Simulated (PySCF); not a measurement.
**C₅H₁₃FO₂Si (SMILES CC[C@H](F)[SiH](OC)OC): density, localisation and related maps**

Input

```
{"job": {"kind": "nmr", "xc": "PBE0", "basis": "pcSseg-1"}, "charge": 0, "multiplicity": 1}
C      2.588834     0.805358     0.684253
C      2.267720    -0.567391     0.113814
C      0.836598    -0.981216     0.431914
F      0.696278    -2.332623     0.082722
Si    -0.554343    -0.035476    -0.487825
O     -2.015091    -0.683485    -0.214673
C     -2.494090    -1.972971    -0.490003
O     -0.566415     1.432452     0.182809
C     -1.488347     2.466036    -0.029153
H      2.499903     0.796501     1.768051
H      1.898514     1.546100     0.292803
H      3.604027     1.094616     0.424029
H      2.405670    -0.565161    -0.968946
H      2.948351    -1.312898     0.534677
H      0.687768    -0.964752     1.518606
H     -0.268270    -0.010992    -1.926461
H     -2.733125    -2.066338    -1.551140
H     -1.755687    -2.730184    -0.226957
H     -3.398830    -2.123921     0.099474
H     -1.362601     3.194132     0.772505
H     -2.509153     2.084112    -0.020547
H     -1.298121     2.947486    -0.990799
```

Launched as:

```sh
OMP_NUM_THREADS=1 python probes_run.py task.json out
```

Geometry: GFN2-xTB.

Theory: PySCF 2.14.0, PBE0/pcSseg-1, SCF density, gas phase, non-relativistic.

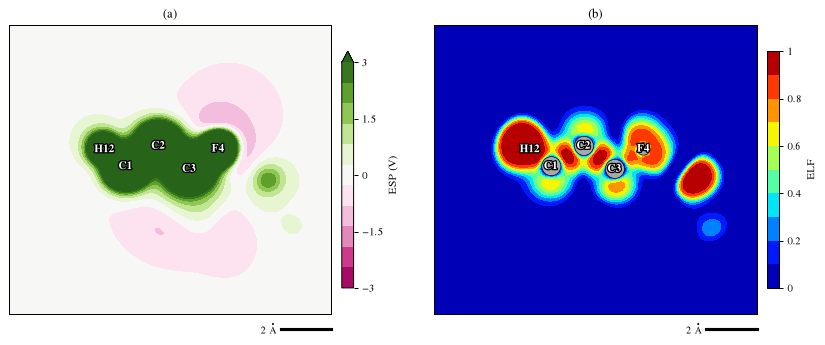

Figure 1. (a) electrostatic potential; (b) electron localisation function on the plane of atoms C2, C1 and H12. Grey discs cover the atomic cores in the ELF map.

Question: What does the map show?

Answer:
- The section cuts through C, F and H sites.
- C–F (1.40 Å): the ELF peaks at about 0.85 between the atoms; a polar covalent bond.
- C–C (1.52 Å): the ELF peaks at about 0.95 between the atoms, as expected for a covalent bond.
- C–H (1.09 Å): the ELF climbs to about 1 towards the hydrogen, as it does in any bond to H: an ordinary covalent bond to hydrogen.
- The ELF also peaks beside F4, away from the bonds: lone-pair regions.
- In this plane, outside the dense part of the molecule, the potential is most negative (−1.3 V) near F4.

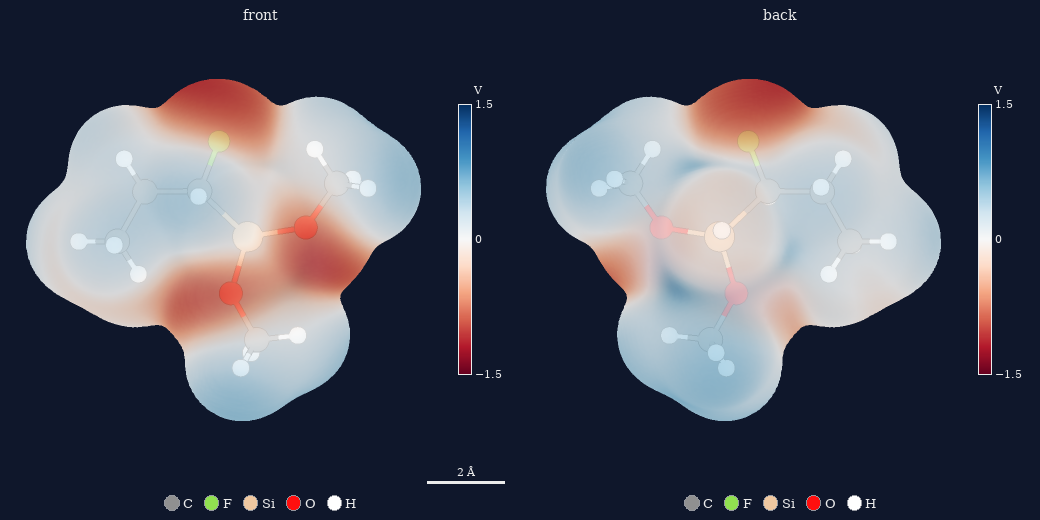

Figure 2. The electrostatic potential painted on the density surface at 0.001 e/bohr³, seen from the front and from behind; red is negative and blue positive.

Question: Which sites attract a positive test charge, and which a negative one?

Answer: A positive charge is drawn to the negative regions and a negative charge to the positive ones. The most negative region (about −1.1 V, or −25 kcal/mol for a unit charge) lies over F4 and O6, the most positive (about +0.6 V, or +14 kcal/mol for a unit charge) over Si5 and C9.

Question: What dipole moment does the calculation give?

Answer: Its dipole moment is 1.40 D.

The PBE0/pcSseg-1 NMR shielding run behind this (22 atoms in its input) took 2.1 min of wall time on one thread of Intel Xeon at 2.7 GHz, with a peak memory of 1 GiB. The host was shared, so the time is rough.
